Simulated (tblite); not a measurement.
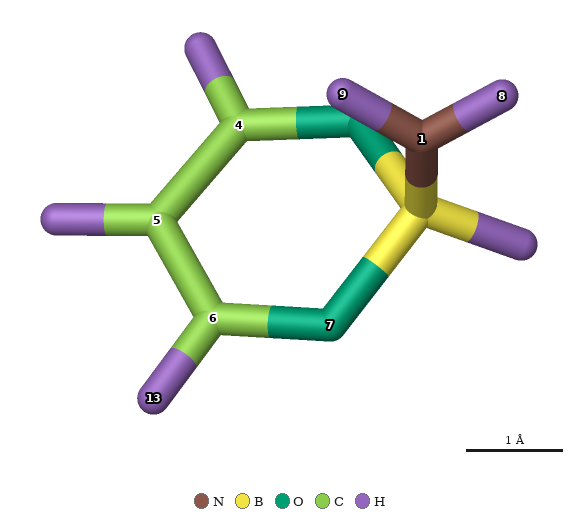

Fig. 1: The structure as given in the input (stick view, seen at a tilt; atoms are numbered from 1 in the order of the input). Bond lengths as drawn: B–H 1.18 Å, B–N 1.46 Å, B–O 1.55 to 1.58 Å, C–C 1.39 Å, C–H 1.07 to 1.09 Å, C–O 1.26 Å and H–N 1.00 to 1.01 Å.

# Run report: C$_{3}$H$_{6}$BNO$_{2}$, molecular dynamics (part 1 of 2)

The run: molecular dynamics of C$_{3}$H$_{6}$BNO$_{2}$, SMILES N[B@@H-]1OC=CC=[O+]1. Method and program: GFN2-xTB Langevin dynamics, gas phase (tblite 0.8.0).

It belongs to a series of runs on one base structure; here: H on B replaced by NH2.

Input file
```
{"job": {"kind": "md", "xc": "GFN2-xTB", "basis": "xTB", "temperature": 600, "steps": 2000, "every": 50}, "charge": 0, "multiplicity": 1}
N     -1.948197    -0.304467    -0.247750
B     -0.786182     0.198192    -0.967131
O      0.333442    -0.920681    -0.973312
C      1.200698    -0.961927    -0.056057
C      1.433607     0.058651     0.858523
C      0.683871     1.217920     0.713023
O     -0.223275     1.390390    -0.150773
H     -2.748122    -0.655656    -0.739166
H     -1.851307    -0.733572     0.656755
H     -0.975994     0.540728    -2.078206
H      1.803962    -1.872760    -0.012709
H      2.191691    -0.028885     1.614445
H      0.881417     2.072553     1.364630
```

The first line tells a small driver script what to run in tblite; the rest is the geometry in Å.

Machine: 1 CPU thread, shared host.

Run as:
```bash
OMP_NUM_THREADS=1 python <driver script> task.json out
```

What the program printed
```
t/fs     T/K      E/eV
    0.0   500.1   -593.16484
   25.0   320.9   -592.55963
   50.0   422.3   -592.23923
   75.0   452.3   -591.96958
  100.0   647.7   -592.14359
  125.0   647.4   -591.98705
  150.0   784.5   -592.14862
  175.0   898.9   -592.15948
  200.0   902.5   -591.78966
  225.0   794.5   -591.69059
  250.0   773.9   -591.97066
  275.0   938.4   -592.25070
  300.0   766.1   -591.84291
  325.0   735.9   -591.94485
  350.0   711.2   -591.94766
  375.0   652.2   -591.71822
  400.0   847.8   -591.56021
  425.0   720.5   -591.81433
  450.0  1032.2   -591.71072
  475.0  1088.9   -592.12894
  500.0   871.0   -591.94249
  525.0   792.1   -591.82626
  550.0   942.2   -591.98333
  575.0   938.5   -591.93043
  600.0   859.8   -591.81669
  625.0   589.4   -591.86947
  650.0   918.8   -592.33258
  675.0   653.9   -592.18274
  700.0   826.1   -592.20806
  725.0   725.8   -591.80765
  750.0   807.8   -592.27035
  775.0   594.4   -592.03247
  800.0   903.1   -592.16288
  825.0   644.3   -592.33742
  850.0   706.9   -592.10829
  875.0   705.1   -592.20104
  900.0   596.6   -591.97663
  925.0   499.0   -591.93499
  950.0   666.4   -591.92204
  975.0   479.3   -591.87592
 1000.0   570.5   -591.90063
```

Trajectory as extended XYZ (Å, eV, eV/Å), 35 of the 41 frames kept, from step=0 to step=40
```
13
Properties=species:S:1:pos:R:3:forces:R:3 step=0 time_fs=0.0 energy=-593.16484 temperature=500.1
N    -1.9482   -0.3045   -0.2478   -0.0014  -0.0042   0.0016
B    -0.7862    0.1982   -0.9671    0.0017  -0.0012   0.0033
O     0.3334   -0.9207   -0.9733    0.0027   0.0008  -0.0002
C     1.2007   -0.9619   -0.0561   -0.0014  -0.0049   0.0014
C     1.4336    0.0587    0.8585    0.0011   0.0003  -0.0005
C     0.6839    1.2179    0.7130   -0.0022  -0.0012   0.0024
O    -0.2233    1.3904   -0.1508   -0.0009   0.0040  -0.0019
H    -2.7481   -0.6557   -0.7392    0.0009   0.0032   0.0051
H    -1.8513   -0.7336    0.6568    0.0003   0.0010  -0.0053
H    -0.9760    0.5407   -2.0782    0.0034  -0.0016  -0.0016
H     1.8040   -1.8728   -0.0127   -0.0017  -0.0004  -0.0035
H     2.1917   -0.0289    1.6144   -0.0014   0.0011  -0.0023
H     0.8814    2.0726    1.3646   -0.0012   0.0031   0.0013
13
Properties=species:S:1:pos:R:3:forces:R:3 step=1 time_fs=25.0 energy=-592.55963 temperature=320.9
N    -1.9357   -0.3366   -0.2780   -0.2610  -1.6450   1.9773
B    -0.7794    0.2575   -1.0091    0.0660  -0.9649   0.8377
O     0.3396   -0.8048   -0.9608    1.0214  -1.3794   0.1457
C     1.1583   -0.9608    0.0129    0.3060  -1.7032  -2.6345
C     1.3923    0.0100    0.9178    0.2862   1.3732   0.7713
C     0.7355    1.1953    0.6399   -1.2897   0.4218   0.6761
O    -0.2502    1.3419   -0.1443    0.6013   1.1362   0.1410
H    -2.5060   -1.0253   -0.7467   -0.0772   0.3694  -0.4775
H    -1.7886   -0.8507    0.6897    0.1666   1.7159  -2.2429
H    -0.8399    0.5982   -2.1359   -0.4735   0.0064   0.0703
H     1.8658   -1.8457   -0.0865   -1.0308   0.6168   0.2913
H     2.1533   -0.0184    1.6535    0.3800  -0.1578   0.4071
H     0.9358    2.0799    1.2369    0.3049   0.2108   0.0372
13
Properties=species:S:1:pos:R:3:forces:R:3 step=2 time_fs=50.0 energy=-592.23923 temperature=422.3
N    -1.9494   -0.4232   -0.2791    1.4838   1.4239  -2.7964
B    -0.7874    0.2969   -0.8839   -1.1375  -0.0414  -2.0592
O     0.4075   -1.0284   -1.0487   -0.1453   0.6439   0.7732
C     1.1234   -1.0267   -0.0303    0.2154   0.2470   1.0616
C     1.3450    0.0671    0.8479    0.7284   0.4259   1.3080
C     0.7145    1.3023    0.7412   -0.2356  -0.4563  -0.9352
O    -0.1807    1.5344   -0.1822   -0.0655  -1.5613   1.0194
H    -2.4786   -1.2122   -0.5721    0.0964  -0.1297  -1.3755
H    -2.0162   -0.4989    0.6545    0.1497   0.2852   4.1358
H    -0.9123    0.6297   -2.0860    0.0109  -0.4402   1.2497
H     1.5952   -1.9588    0.3512   -0.0506   0.1638  -0.7031
H     2.0757   -0.0752    1.6979   -0.9312   0.1206  -1.1114
H     0.9585    2.1630    1.4073   -0.1188  -0.6813  -0.5669
13
Properties=species:S:1:pos:R:3:forces:R:3 step=4 time_fs=100.0 energy=-592.14359 temperature=647.7
N    -1.8615   -0.2166   -0.0782   -2.8858  -0.6204  -4.5740
B    -0.9067    0.2288   -1.0232    0.7926   1.3488  -0.5224
O     0.4264   -1.0487   -0.8932   -1.9209  -0.8003  -2.6340
C     1.1477   -1.1160    0.0854    0.7271   1.8671   0.7708
C     1.3118    0.0433    0.8433   -1.1297   0.7631  -0.0576
C     0.6555    1.2465    0.5617    0.3086  -0.9747  -0.3661
O    -0.1631    1.5303   -0.3818   -0.1292  -1.6265   0.1974
H    -2.5141   -1.0075   -0.2096    0.6585   0.9834  -0.1407
H    -1.4195   -0.2769    0.7202    2.1059  -0.4935   5.4506
H    -1.1799    0.5242   -2.1446    0.3228  -0.5726   0.4246
H     1.7836   -1.9600    0.2914    0.0510  -0.6539  -0.0194
H     1.8330    0.0129    1.7350    1.1773  -0.0181   1.3925
H     0.9544    2.0312    1.2307   -0.0783   0.7975   0.0782
13
Properties=species:S:1:pos:R:3:forces:R:3 step=5 time_fs=125.0 energy=-591.98705 temperature=647.4
N    -1.7746   -0.1943    0.1018   -1.8118  -0.3288   2.2327
B    -0.7691    0.0683   -0.9337   -0.7314   1.0012   0.0208
O     0.2127   -1.0069   -0.8991    1.2830  -1.0834   0.2270
C     1.0429   -0.9211    0.0470    0.6969  -1.2768   0.6420
C     1.2844    0.1463    0.9144    1.9255  -1.5609   0.2006
C     0.7824    1.2922    0.4009   -0.9755   0.9660  -0.2219
O    -0.1250    1.2620   -0.4856    1.3079   2.9767   0.7454
H    -2.6071   -0.6444   -0.2245   -0.3703  -0.0686   0.1586
H    -1.8754   -0.0251    1.1907    0.7947  -0.2769  -3.2463
H    -0.9117    0.4275   -2.0503   -1.2184  -0.8287  -0.4435
H     1.6576   -1.8091    0.1864    0.1046  -0.2435   0.0097
H     2.1690    0.0912    1.5857   -1.0759   0.1075  -0.4372
H     1.1299    2.2545    0.7234    0.0707   0.6163   0.1122
13
Properties=species:S:1:pos:R:3:forces:R:3 step=6 time_fs=150.0 energy=-592.14862 temperature=784.5
N    -1.9147   -0.2341    0.2015   -1.9149   0.2152  -4.3970
B    -1.0659   -0.0094   -0.9475    2.8116  -0.4530   0.2896
O     0.2280   -1.0678   -0.8523    0.1441   0.1592   1.2696
C     1.0903   -1.0474    0.1199   -1.6009   1.8054  -0.5180
C     1.4128    0.1143    0.8428   -0.9797   0.1436  -0.6971
C     0.8990    1.3257    0.3276   -1.2080   0.7818  -1.1431
O    -0.0032    1.4810   -0.5788    0.4857  -1.4246   1.0829
H    -2.8397    0.1983    0.1125    0.2138  -0.5214  -0.3099
H    -1.6488    0.0128    1.0653    1.7367   0.6471   3.5745
H    -1.2017   -0.0186   -2.1379   -0.6516   0.2679   0.9523
H     1.5675   -1.9652    0.3675    0.4201  -0.7307  -0.0283
H     1.9513    0.1101    1.7761    0.3157  -0.0533  -0.3832
H     1.2669    2.3355    0.6324    0.2274  -0.8371   0.3076
13
Properties=species:S:1:pos:R:3:forces:R:3 step=7 time_fs=175.0 energy=-592.15948 temperature=898.9
N    -1.9645   -0.1590    0.0512   -2.0307  -1.9940   3.1527
B    -0.8818   -0.0410   -0.8434   -1.1532   0.9094  -2.3735
O     0.0572   -1.0816   -0.7398    0.1892  -0.7468   0.2606
C     1.0210   -1.0580    0.1058    0.0978   0.0139  -0.8730
C     1.4519    0.0569    0.7406   -2.2019   1.9653  -1.2534
C     0.9356    1.3478    0.3678   -0.6778  -1.6807  -1.4309
O     0.0749    1.5400   -0.5123   -0.8521  -0.9584   0.2778
H    -2.8733    0.3082    0.1960    1.2144   0.0001  -0.8784
H    -2.0700   -1.0392    0.6856    0.8267   2.0072  -1.3173
H    -1.2368    0.0980   -2.0339    0.6241   0.3124   0.8798
H     1.6020   -1.9637    0.0976    0.2202  -0.4258   0.3675
H     2.2866    0.1553    1.2810    2.7207  -0.3870   2.1247
H     1.4077    2.2453    0.6397    1.0227   0.9845   1.0634
13
Properties=species:S:1:pos:R:3:forces:R:3 step=8 time_fs=200.0 energy=-591.78966 temperature=902.5
N    -2.1056    0.0283   -0.0386    1.6891   1.1635  -0.0781
B    -0.8738    0.1628   -0.8863   -0.2316  -0.8776   1.5923
O     0.0058   -1.2538   -0.6190   -1.1238   2.9619  -0.7754
C     1.0198   -1.0131    0.0949    0.6199  -2.9270   0.7949
C     1.6206    0.0639    0.6573    1.6031   3.3702   1.6584
C     1.0265    1.3346    0.3188    2.3616  -1.2169   2.2720
O     0.0592    1.3339   -0.3955   -3.4398   0.7485  -1.8688
H    -2.9888    0.3760   -0.3024   -0.5994   0.9423  -0.7440
H    -2.3000   -0.8793    0.2230    0.0300  -2.1988   0.9531
H    -1.0724    0.5796   -1.9070   -0.0824  -0.1843  -2.0668
H     1.4186   -2.0058    0.3619    0.6869   0.1345   0.2580
H     2.5261    0.1522    1.4230   -1.9754  -0.9608  -1.9108
H     1.2984    2.3586    0.6964    0.4617  -0.9555  -0.0848
13
Properties=species:S:1:pos:R:3:forces:R:3 step=9 time_fs=225.0 energy=-591.69059 temperature=794.5
N    -2.1730    0.2439   -0.2210   -1.2685  -0.7155  -0.9563
B    -0.8327    0.1516   -0.9340   -0.4386  -1.0443   1.5158
O     0.0213   -1.0554   -0.3460   -3.0342  -1.7071  -1.8547
C     1.0917   -1.2078    0.2685   -0.3428  -1.8107  -0.3275
C     1.7168   -0.0672    0.5688    1.6353   3.7108   0.7378
C     0.9949    1.1528    0.2164    3.5608   0.7229   1.5723
O    -0.0395    1.3829   -0.3805   -2.1953  -1.0020  -1.9298
H    -2.8449    0.2518   -1.0016    0.0801   0.2097   0.6774
H    -2.6903   -0.3151    0.5162    1.8211   0.7078  -1.0906
H    -0.8719    0.0049   -2.1580    0.2012   0.4521   1.0366
H     1.3680   -2.3212    0.4447   -0.0202   1.7909   0.0445
H     2.7201    0.0303    1.0021   -0.7116  -0.0080  -0.0819
H     1.4080    2.1920    0.4271    0.7126  -1.3066   0.6566
13
Properties=species:S:1:pos:R:3:forces:R:3 step=11 time_fs=275.0 energy=-592.25070 temperature=938.4
N    -2.1902    0.1501   -0.4677   -0.2375   0.7231   0.7848
B    -0.8229    0.0470   -0.8339    0.8526   0.2858  -0.6248
O    -0.2836   -1.0547   -0.0637   -0.5573  -0.7829   0.1654
C     0.9026   -1.1652    0.3305   -0.2846  -1.9395   1.3980
C     1.7844   -0.1577    0.2976    3.5350   2.6526  -0.0642
C     1.2634    1.1536    0.0605   -0.7923   1.6447   0.8858
O     0.0782    1.5022   -0.2518    1.2595  -1.8176   0.0232
H    -2.7456    0.6827   -1.1151   -0.3492   0.2299   0.4753
H    -2.2126    0.4666    0.5203   -0.7786  -0.2715  -1.1505
H    -0.4247    0.0597   -1.9541   -0.3247  -0.1586  -0.0974
H     1.1072   -2.1004    0.9502   -0.0044   0.7950  -0.9695
H     2.9355   -0.2585    0.5504   -2.6145   0.1970  -0.3647
H     1.7861    2.1120    0.4268    0.2961  -1.5580  -0.4613
13
Properties=species:S:1:pos:R:3:forces:R:3 step=12 time_fs=300.0 energy=-591.84291 temperature=766.1
N    -2.2406    0.3136   -0.5019   -0.0966  -0.6489  -0.8030
B    -0.8380    0.1072   -0.9255   -1.0932   0.2154   3.3558
O    -0.3268   -1.0181    0.1491   -0.2500  -0.4620  -1.1192
C     0.9075   -1.1547    0.3799    0.9439  -1.8260  -0.1030
C     1.8132   -0.1367    0.3593    2.0376   1.2373  -0.6834
C     1.3293    1.1357    0.0098   -1.4408  -1.5165  -0.2537
O     0.1283    1.3498   -0.3013   -0.2056   0.1942  -0.8825
H    -2.7498    0.5412   -1.3899   -0.2609  -0.6617   1.9184
H    -2.6535   -0.3626    0.2042    0.4662   1.5369  -1.6331
H    -0.8082    0.0272   -2.0710    1.1881  -0.1352  -0.5948
H     1.3273   -2.2286    0.5428   -0.8664   1.3581   0.1073
H     2.9347   -0.1871    0.3517   -1.3764  -0.5318   0.4910
H     1.9927    1.9381   -0.1185    0.9540   1.2401   0.2002
13
Properties=species:S:1:pos:R:3:forces:R:3 step=13 time_fs=325.0 energy=-591.94485 temperature=735.9
N    -2.3073    0.3197   -0.5161    2.3489   0.4286   1.2281
B    -0.7220    0.1340   -0.6688   -3.0714  -0.5604  -2.8010
O    -0.3663   -1.0337    0.1425    0.7521  -0.4256   0.6831
C     0.8486   -1.1258    0.4092    2.5392  -0.5378   0.3831
C     1.8637   -0.1152    0.2212   -2.7731  -0.6821   0.3102
C     1.3481    1.1340    0.0133   -1.8925   0.4277  -1.1572
O     0.1634    1.3030   -0.4458   -0.0347   0.7843   0.5826
H    -2.9547    0.5460   -1.2252    0.1346   0.3323  -0.9961
H    -2.7117   -0.4201    0.0117   -0.0377  -0.4869   0.4389
H    -0.5039   -0.2902   -1.8590    0.0649   0.5168   0.5767
H     1.2640   -2.1019    0.8205   -0.8371   0.9095  -0.2054
H     2.7603   -0.0931    0.7057    2.2239  -0.8858   0.7659
H     1.8508    2.0739    0.1469    0.5828   0.1794   0.1910
13
Properties=species:S:1:pos:R:3:forces:R:3 step=14 time_fs=350.0 energy=-591.94766 temperature=711.2
N    -2.2096    0.3474   -0.5378   -0.4571  -0.6696   0.9485
B    -0.8946   -0.1460   -0.8739   -1.1105   1.4359   1.3435
O    -0.3449   -1.0253    0.1743    0.6742  -0.2920  -0.2490
C     0.9095   -1.1769    0.5122    0.8374   2.8532  -1.4681
C     1.8754   -0.1426    0.3568   -2.7431  -0.5199  -1.1216
C     1.2647    1.1025    0.0056   -0.7540   2.2751  -0.0502
O     0.1870    1.4786   -0.5043    0.1087  -2.2830   0.1814
H    -2.9100    0.6458   -1.1826    0.2545   0.1295  -0.7389
H    -2.7237    0.3219    0.3652    1.3102  -0.2643  -0.6956
H    -0.5888   -0.0973   -1.9998    0.1065  -0.6952  -0.0371
H     1.1799   -2.0746    0.9866    0.0951  -1.0873   0.5987
H     2.9368   -0.1426    0.2311    0.0785  -0.5113   0.8550
H     1.6962    2.0572    0.3360    1.5995  -0.3710   0.4335
13
Properties=species:S:1:pos:R:3:forces:R:3 step=15 time_fs=375.0 energy=-591.71822 temperature=652.2
N    -2.1790    0.3079   -0.5386    0.1160   0.7610  -3.4389
B    -0.8687   -0.2393   -0.8310   -0.4727   0.6046   0.8230
O    -0.3642   -1.1655    0.1581    0.8120  -0.5122  -0.0871
C     0.8623   -1.1149    0.4962   -0.3536   3.6209  -0.2343
C     1.6718    0.0616    0.4755    3.0333  -3.4937   2.7786
C     1.3968    1.2498   -0.0962   -4.1200   0.7309  -1.2874
O     0.1795    1.3700   -0.5273    1.2346  -0.1715  -0.5975
H    -2.3833    1.0200   -1.2995   -0.1234  -1.4855   0.6847
H    -2.1790    0.9171    0.2098   -0.1118   0.8069   2.4163
H    -0.6171   -0.7064   -1.8658    0.0337   0.3332  -0.6450
H     1.3231   -1.9359    0.9215    0.4396  -1.7631   0.9101
H     2.6052   -0.1121    1.1664   -1.2472   0.5641  -1.7930
H     1.9592    2.1530   -0.2524    0.7593   0.0045   0.4706
13
Properties=species:S:1:pos:R:3:forces:R:3 step=16 time_fs=400.0 energy=-591.56021 temperature=847.8
N    -2.1188    0.4140   -0.4748    0.9510  -5.1398   3.7490
B    -0.8698   -0.2611   -0.7949   -0.1853   1.4324  -0.4064
O    -0.1859   -1.2432    0.0517   -2.7305  -0.3682   0.2222
C     0.8254   -1.0528    0.7672    1.0321   1.5336  -0.9941
C     1.6402    0.0510    0.5463   -2.0279  -1.0164   0.4191
C     1.2624    1.1462   -0.1986   -1.5119   1.1860  -1.9590
O     0.1455    1.4867   -0.6858    0.4434  -1.9161   0.9423
H    -2.5533    1.0605   -1.0198   -1.3108   1.3984  -1.3904
H    -2.6849   -0.1989    0.2310    0.8557   2.1251  -1.7129
H    -0.5420   -0.5600   -1.8725   -0.0815   0.2503  -0.7409
H     1.1902   -1.8777    1.3414    0.0470  -0.5201   0.3948
H     2.5678   -0.1088    0.9136    2.7873   0.4024   1.0220
H     1.9815    1.8013   -0.6275    1.7314   0.6324   0.4543
13
Properties=species:S:1:pos:R:3:forces:R:3 step=18 time_fs=450.0 energy=-591.71072 temperature=1032.2
N    -2.1647   -0.0713   -0.2822    2.8837  -1.9006   0.0306
B    -0.8117   -0.0198   -0.9736   -0.5547  -1.0058   0.8887
O    -0.1164   -1.0630    0.0052    0.1270  -0.9884  -0.7106
C     0.9559   -0.9301    0.6556    0.4706  -0.0659   0.3025
C     1.7445    0.2610    0.6024   -1.2287   0.0896  -0.1907
C     1.1007    1.3196   -0.1694    2.2565  -0.9338   2.5475
O     0.0446    1.1608   -0.7551   -2.1771   1.2761  -1.3725
H    -2.8565    0.6015   -0.4190   -1.0385   0.4973   0.4636
H    -2.0556   -0.7450    0.5370   -1.1484   1.9194  -1.4208
H    -0.6394   -0.1793   -2.1708   -0.4687  -0.4658   0.4890
H     1.1164   -1.9285    1.2794    0.4689   2.1868  -0.7275
H     2.6039    0.4170    1.2590   -0.4403  -0.0647  -0.6420
H     1.3836    2.3890   -0.2008    0.8499  -0.5441   0.3421
13
Properties=species:S:1:pos:R:3:forces:R:3 step=19 time_fs=475.0 energy=-592.12894 temperature=1088.9
N    -2.1922   -0.1620   -0.1008    2.0400  -0.1249  -1.2593
B    -0.8222   -0.3272   -0.7965   -1.7635   0.4477  -0.9459
O     0.0957   -1.2066   -0.1667    2.1855   0.5983   2.5258
C     1.1596   -0.8534    0.6005   -2.8069  -2.3816  -0.5554
C     1.7114    0.3770    0.5274   -1.4893   1.9349  -0.9604
C     0.9282    1.4044   -0.1453    0.2575   1.4925  -0.9079
O    -0.1356    1.3278   -0.8029    0.8683  -1.3480   0.9998
H    -2.8046    0.5267   -0.5581    0.5849  -0.5803   0.8679
H    -2.0136   -0.0664    0.8873   -0.6960   0.4535   0.0055
H    -0.8251   -0.6317   -1.9579   -0.3552   0.3677   0.1922
H     1.3549   -1.7071    1.3378    0.5133   1.2638  -1.1441
H     2.5857    0.7625    0.9699    0.6610  -0.2324   0.6360
H     1.2889    2.5288   -0.1587    0.0003  -1.8913   0.5457
13
Properties=species:S:1:pos:R:3:forces:R:3 step=20 time_fs=500.0 energy=-591.94249 temperature=871.0
N    -1.9262   -0.1969    0.0524   -3.0331  -0.0087  -2.8027
B    -0.8817   -0.4939   -0.8550   -0.0574  -0.4819   1.2794
O     0.2204   -1.4296   -0.1534   -0.3670   3.0983  -1.3483
C     1.1923   -0.7149    0.3184    0.2816  -2.9593   0.9201
C     1.5020    0.5846    0.5364    1.5192   1.5998   0.7269
C     0.8023    1.6157   -0.0808   -1.6151  -0.6059  -1.6863
O    -0.2142    1.2608   -0.7388    0.6492   0.8321  -1.0039
H    -2.7959    0.2265   -0.4050    1.6475  -0.8978   0.9491
H    -1.9382    0.0334    0.9876    0.4407   0.3240   1.9402
H    -1.2668   -0.8092   -1.9444    0.8340   0.3377   0.4364
H     1.9289   -1.4341    0.7096    0.2325   0.2436   0.2355
H     2.3892    0.8948    1.1148   -0.4013  -0.7018  -0.3988
H     1.1112    2.6843   -0.2210   -0.1308  -0.7799   0.7524
```

Run time: the tblite run behind this (13 atoms in its input) took 25 s on one thread (processor not recorded).
